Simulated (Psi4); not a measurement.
**UMP2/def2-TZVPP (density fitting, core potential, density fitting for correlation, sweep point 2) run of ClFSb (SMILES [F][Sb][Cl])**

We compute the energy of ClFSb. Input form: a Python script.

Program for the calculation: Psi4 1.11.

## (1) The structure to begin with

The species is ClFSb (3 atoms), typed as a doublet with charge 0. As SMILES, `[F][Sb][Cl]`. The coordinates come from a PBE0-D4/def2-TZVP relaxation.

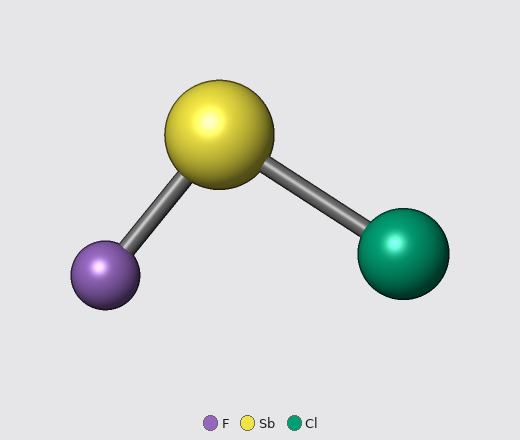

The structure, seen from a chosen angle (fluorine purple, antimony yellow, chlorine teal).

## (2) The energy at UMP2/def2-TZVPP (density fitting, core potential, density fitting for correlation, sweep point 2)

job.py reads:

```python
import psi4

psi4.set_memory('1600 MB')
psi4.set_num_threads(1)
psi4.set_output_file('output.dat', False)

molecule = psi4.geometry("""
0 2
F     -0.878700     1.231800    -0.347600
Sb    -0.600900    -0.658300    -0.367200
Cl     1.468700    -0.638200     0.701500
units angstrom
symmetry c1
""")

options = {'basis': 'def2-TZVPP', 'reference': 'uhf', 'scf_type': 'df', 'num_frozen_docc': 10, 'guess': 'core'}
psi4.set_options(options)

E = psi4.energy('mp2', molecule=molecule)
print('E =', round(E, 9))
```

Command:

```sh
$ python job.py
```

output.dat:

```text
Psi4 1.11 release

   => Loading Basis Set <=

    Name: DEF2-TZVPP
    Role: ORBITAL
    Keyword: BASIS

    !!!  WARNING: ECP capability is in beta. Please check occupations closely.  !!!

         ---------------------------------------------------------
                                   SCF
                              UHF Reference
                        1 Threads,   1525 MiB Core
         ---------------------------------------------------------

  ==> Geometry <==

    Molecular point group: c1
    Full point group: Cs

    Geometry (in Angstrom), charge = 0, multiplicity = 2:

       Center              X                  Y                   Z               Mass
    ------------   -----------------  -----------------  -----------------  -----------------
         F           -0.677863121483     1.685655085568     0.000000000000    18.998403162730
         SB          -0.439926734335    -0.209977074339     0.000000000000   120.903812000000
         CL           1.889313803165    -0.189818243370    -0.000000000000    34.968852682000

  Running in c1 symmetry.

  Rotational constants: A =      0.30467  B =      0.10394  C =      0.07750 [cm^-1]
  Rotational constants: A =   9133.73292  B =   3115.91575  C =   2323.32722 [MHz]
  Nuclear repulsion =  171.629092797369196

  Charge       = 0
  Multiplicity = 2
  Electrons    = 49
  Nalpha       = 25
  Nbeta        = 24

  ==> Algorithm <==

  SCF Algorithm Type is DF.
  DIIS enabled.
  MOM disabled.
  Fractional occupation disabled.
  Guess Type is CORE.
  Energy threshold   = 1.00e-08
  Density threshold  = 1.00e-08
  Integral threshold = 1.00e-12

  ==> Primary Basis <==

  Basis Set: DEF2-TZVPP
    Blend: DEF2-TZVPP
    Number of shells: 41
    Number of basis functions: 123
    Number of Cartesian functions: 143
    Spherical Harmonics?: true
    Max angular momentum: 3

  Core potential: DEF2-TZVPP
    Number of shells: 4
    Number of ECP primitives: 18
    Number of ECP core electrons: 28
    Max angular momentum: 3

   => Loading Basis Set <=

    Name: (DEF2-TZVPP AUX)
    Role: JKFIT
    Keyword: DF_BASIS_SCF

  ==> Integral Setup <==

  DFHelper Memory: AOs need 0.051 GiB; user supplied 1.118 GiB.
  SCF_SUBTYPE=INCORE selected. In-core MEM_DF algorithm will be used.
  Using in-core AOs.

  ==> MemDFJK: Density-Fitted J/K Matrices <==

    J tasked:                   Yes
    K tasked:                   Yes
    wK tasked:                   No
    Memory [MiB]:              1144
    Algorithm:                 Core
    Schwarz Cutoff:           1E-12
    Mask sparsity (%):       4.7987
    Fitting Condition:        1E-10

   => Auxiliary Basis Set <=

  Basis Set: (DEF2-TZVPP AUX)
    Blend: DEF2-UNIVERSAL-JKFIT
    Number of shells: 109
    Number of basis functions: 423
    Number of Cartesian functions: 557
    Spherical Harmonics?: true
    Max angular momentum: 5

  Minimum eigenvalue in the overlap matrix is 5.8265530146E-03.
  Reciprocal condition number of the overlap matrix is 1.4169598692E-03.
    Using symmetric orthogonalization.

  ==> Pre-Iterations <==

  SCF Guess: Core (One-Electron) Hamiltonian.

   -------------------------------------------------------
    Irrep   Nso     Nmo     Nalpha   Nbeta   Ndocc  Nsocc
   -------------------------------------------------------
     A        123     123      25      24      24       1
   -------------------------------------------------------
    Total     123     123      25      24      24       1
   -------------------------------------------------------

  ==> Iterations <==

                           Total Energy        Delta E     RMS |[F,P]|

   @DF-UHF iter   1:  -585.42289279276372   -5.85423e+02   2.62311e-01 ADIIS
   @DF-UHF iter   2:  -508.72304408161244    7.66998e+01   1.48410e-01 ADIIS
   @DF-UHF iter   3:  -767.46758619428965   -2.58745e+02   4.25706e-02 ADIIS/DIIS
   @DF-UHF iter   4:  -753.60438324070662    1.38632e+01   9.70035e-02 ADIIS/DIIS
   @DF-UHF iter   5:  -795.04889511124952   -4.14445e+01   2.22086e-02 ADIIS/DIIS
   @DF-UHF iter   6:  -796.86763790986015   -1.81874e+00   1.24089e-02 ADIIS/DIIS
   @DF-UHF iter   7:  -798.11212921364904   -1.24449e+00   4.79750e-03 ADIIS/DIIS
   @DF-UHF iter   8:  -798.30762489286678   -1.95496e-01   9.03496e-04 ADIIS/DIIS
   @DF-UHF iter   9:  -798.31983990400147   -1.22150e-02   3.40506e-04 ADIIS/DIIS
   @DF-UHF iter  10:  -798.32201779965760   -2.17790e-03   1.42219e-04 ADIIS/DIIS
   @DF-UHF iter  11:  -798.32242906289491   -4.11263e-04   5.53195e-05 DIIS
   @DF-UHF iter  12:  -798.32249557588364   -6.65130e-05   2.32169e-05 DIIS
   @DF-UHF iter  13:  -798.32251019908119   -1.46232e-05   1.03753e-05 DIIS
   @DF-UHF iter  14:  -798.32251461430087   -4.41522e-06   4.35600e-06 DIIS
   @DF-UHF iter  15:  -798.32251531573684   -7.01436e-07   2.66709e-06 DIIS
   @DF-UHF iter  16:  -798.32251569285631   -3.77119e-07   1.41357e-06 DIIS
   @DF-UHF iter  17:  -798.32251582111587   -1.28260e-07   5.89674e-07 DIIS
   @DF-UHF iter  18:  -798.32251583885329   -1.77374e-08   2.56688e-07 DIIS
   @DF-UHF iter  19:  -798.32251584120445   -2.35116e-09   1.02681e-07 DIIS
   @DF-UHF iter  20:  -798.32251584159269   -3.88241e-10   4.83661e-08 DIIS
   @DF-UHF iter  21:  -798.32251584170399   -1.11299e-10   2.44079e-08 DIIS
   @DF-UHF iter  22:  -798.32251584173457   -3.05818e-11   1.10526e-08 DIIS
   @DF-UHF iter  23:  -798.32251584173991   -5.34328e-12   4.62746e-09 DIIS
  Energy and wave function converged.

  ==> Post-Iterations <==

   @Spin Contamination Metric:   1.900341865E-02
   @S^2 Expected:                7.500000000E-01
   @S^2 Observed:                7.690034187E-01
   @S   Expected:                5.000000000E-01
   @S   Observed:                5.000000000E-01

    Orbital Energies [Eh]
    ---------------------

    Alpha Occupied:

       1A   -104.832073     2A    -26.264759     3A    -10.560706
       4A     -8.027362     5A     -8.026805     6A     -8.025929
       7A     -6.593451     8A     -4.663996     9A     -4.661868
      10A     -4.658314    11A     -1.706932    12A     -1.693734
      13A     -1.691082    14A     -1.688518    15A     -1.687605
      16A     -1.532300    17A     -1.090583    18A     -0.765329
      19A     -0.643079    20A     -0.632981    21A     -0.597725
      22A     -0.492926    23A     -0.477383    24A     -0.458949
      25A     -0.336009

    Alpha Virtual:

      26A      0.042039    27A      0.060877    28A      0.177178
      29A      0.208523    30A      0.226829    31A      0.293120
      32A      0.294857    33A      0.315955    34A      0.333286
      35A      0.362550    36A      0.382620    37A      0.515407
      38A      0.517918    39A      0.542493    40A      0.624811
      41A      0.625655    42A      0.671876    43A      0.690273
      44A      0.695398    45A      0.778341    46A      0.817233
      47A      0.851423    48A      0.932544    49A      0.948029
      50A      0.950144    51A      0.958880    52A      0.997062
      53A      1.029459    54A      1.055302    55A      1.102710
      56A      1.105401    57A      1.206731    58A      1.267680
      59A      1.345654    60A      1.414964    61A      1.428582
      62A      1.448976    63A      1.477749    64A      1.554758
      65A      2.078924    66A      2.083294    67A      2.159777
      68A      2.175168    69A      2.202227    70A      2.281971
      71A      2.284015    72A      2.382013    73A      2.386470
      74A      2.406130    75A      2.407728    76A      2.408634
      77A      2.445824    78A      2.450925    79A      2.464898
      80A      2.540211    81A      2.555418    82A      2.566701
      83A      2.641149    84A      2.671968    85A      2.755462
      86A      2.755835    87A      2.797435    88A      2.855682
      89A      2.917549    90A      2.961632    91A      3.082051
      92A      3.694709    93A      3.724375    94A      3.799002
      95A      4.184858    96A      4.398863    97A      7.414087
      98A      7.416431    99A      7.425087   100A      7.425297
     101A      7.426016   102A      7.434274   103A      7.451315
     104A      8.657193   105A      8.660776   106A      8.728190
     107A      8.738412   108A      8.794317   109A      8.913495
     110A      8.919785   111A      9.052509   112A      9.075745
     113A      9.320874   114A     11.475033   115A     11.484596
     116A     11.682655   117A     25.626217   118A     39.696658
     119A     39.779939   120A     39.822759   121A     40.653847
     122A     58.626279   123A    113.354148

    Beta Occupied:

       1A   -104.831383     2A    -26.261956     3A    -10.560037
       4A     -8.026890     5A     -8.025694     6A     -8.024164
       7A     -6.588462     8A     -4.661732     9A     -4.659168
      10A     -4.649061    11A     -1.705710    12A     -1.691496
      13A     -1.684410    14A     -1.682583    15A     -1.681058
      16A     -1.524789    17A     -1.084836    18A     -0.727069
      19A     -0.630799    20A     -0.618278    21A     -0.580284
      22A     -0.475481    23A     -0.470071    24A     -0.438911

    Beta Virtual:

      25A      0.005749    26A      0.052229    27A      0.081411
      28A      0.210162    29A      0.213236    30A      0.237406
      31A      0.318911    32A      0.336435    33A      0.352605
      34A      0.356678    35A      0.363982    36A      0.392727
      37A      0.518486    38A      0.519111    39A      0.552141
      40A      0.631251    41A      0.631439    42A      0.691345
      43A      0.691730    44A      0.700398    45A      0.789355
      46A      0.829282    47A      0.854948    48A      0.953404
      49A      0.955191    50A      0.979326    51A      0.986422
      52A      1.029922    53A      1.034778    54A      1.069623
      55A      1.109026    56A      1.130752    57A      1.209847
      58A      1.275748    59A      1.355403    60A      1.442779
      61A      1.457302    62A      1.476369    63A      1.481481
      64A      1.560662    65A      2.081188    66A      2.085564
      67A      2.161347    68A      2.175129    69A      2.202382
      70A      2.284318    71A      2.286486    72A      2.383835
      73A      2.388139    74A      2.406451    75A      2.410293
      76A      2.411184    77A      2.450999    78A      2.456082
      79A      2.465919    80A      2.542569    81A      2.560533
      82A      2.567775    83A      2.647808    84A      2.676469
      85A      2.760154    86A      2.763757    87A      2.800995
      88A      2.861215    89A      2.918748    90A      2.962901
      91A      3.084337    92A      3.703892    93A      3.725797
      94A      3.803463    95A      4.190802    96A      4.402152
      97A      7.415709    98A      7.418134    99A      7.427554
     100A      7.427677   101A      7.428025   102A      7.434656
     103A      7.452426   104A      8.657872   105A      8.661451
     106A      8.728838   107A      8.738381   108A      8.794466
     109A      8.918877   110A      8.925177   111A      9.058276
     112A      9.077000   113A      9.323625   114A     11.477988
     115A     11.484799   116A     11.682706   117A     25.627176
     118A     39.702964   119A     39.779813   120A     39.822840
     121A     40.655585   122A     58.627870   123A    113.354306

    Final Occupation by Irrep:
              A
    DOCC [    24 ]
    SOCC [     1 ]
    NA   [    25 ]
    NB   [    24 ]

  @DF-UHF Final Energy:  -798.32251584173991

   => Energetics <=

    Nuclear Repulsion Energy =            171.6290927973691964
    One-Electron Energy =               -1536.8084955426249962
    Two-Electron Energy =                 566.8568869035159423
    Total Energy =                       -798.3225158417399143

  UHF NO Occupations:
  HONO-2 :   23  A 1.9996163
  HONO-1 :   24  A 1.9913015
  HONO-0 :   25  A 1.0000000
  LUNO+0 :   26  A 0.0086985
  LUNO+1 :   27  A 0.0003837
  LUNO+2 :   28  A 0.0001931
  LUNO+3 :   29  A 0.0001287

Computation Completed

Properties will be evaluated at   0.000000,   0.000000,   0.000000 [a0]

Properties computed using the SCF density matrix

 Multipole Moments:

 ------------------------------------------------------------------------------------
     Multipole            Electronic (a.u.)      Nuclear  (a.u.)        Total (a.u.)
 ------------------------------------------------------------------------------------

 L = 1.  Multiply by 2.5417464519 to convert [e a0] to [Debye]
 Dipole X            :        -30.7896594           30.0452313           -0.7444282
 Dipole Y            :        -14.4820049           13.4444809           -1.0375239
 Dipole Z            :         -0.0000000           -0.0000000           -0.0000000
 Magnitude           :                                                    1.2769609

 ------------------------------------------------------------------------------------

	total time  =          2 seconds =       0.03 minutes

  //>>>>>>>>>>>>>>>>>>>>>>>>>>>>>>>>>>>//
  //               DFMP2               //
  //<<<<<<<<<<<<<<<<<<<<<<<<<<<<<<<<<<<//

   => Loading Basis Set <=

    Name: (DEF2-TZVPP AUX)
    Role: RIFIT
    Keyword: DF_BASIS_MP2

	 --------------------------------------------------------
	                          DF-MP2
	      2nd-Order Density-Fitted Moller-Plesset Theory
	              UMP2 Wavefunction,   1 Threads

	 --------------------------------------------------------

	 --------------------------------------------------------
	                 NBF =   123, NAUX =   383
	 --------------------------------------------------------
	   CLASS    FOCC     OCC    AOCC    AVIR     VIR    FVIR
	   ALPHA      10      25      15      98      98       0
	    BETA      10      24      14      99      99       0
	 --------------------------------------------------------

	-----------------------------------------------------------
	 ==================> DF-MP2 Energies <====================
	-----------------------------------------------------------
	 Reference Energy          =    -798.3225158417399143 [Eh]
	 Singles Energy            =      -0.0000000000000000 [Eh]
	 Same-Spin Energy          =      -0.2269155727510790 [Eh]
	 Opposite-Spin Energy      =      -0.5295802992850022 [Eh]
	 Correlation Energy        =      -0.7564958720360812 [Eh]
	 Total Energy              =    -799.0790117137760262 [Eh]
	-----------------------------------------------------------
	 ================> DF-SCS-MP2 Energies <==================
	-----------------------------------------------------------
	 SCS Same-Spin Scale       =       0.3333333333333333 [-]
	 SCS Opposite-Spin Scale   =       1.2000000000000000 [-]
	 SCS Same-Spin Energy      =      -0.0756385242503597 [Eh]
	 SCS Opposite-Spin Energy  =      -0.6354963591420025 [Eh]
	 SCS Correlation Energy    =      -0.7111348833923622 [Eh]
	 SCS Total Energy          =    -799.0336507251322473 [Eh]
	-----------------------------------------------------------

	total time  =          1 seconds =       0.02 minutes
```

The script printed:

```text
E = -799.079011714
```

Wall time 3.3 s (1 thread of Intel Xeon Platinum 8488C (Sapphire Rapids), shared host); peak memory 0.25 GiB.

## (3) What came out

Level: UMP2/def2-TZVPP (density fitting, core potential, density fitting for correlation, sweep point 2), 10 core orbitals frozen.

```
                                                  quantity          value
                                              total energy  -799.07901 Eh
HOMO energy (Hartree–Fock orbitals) (highest over α and β)       -9.14 eV
 LUMO energy (Hartree–Fock orbitals) (lowest over α and β)        0.16 eV
              correlation energy (10 core orbitals frozen)     -756.5 mEh
                                                      ⟨S²⟩          0.769
```
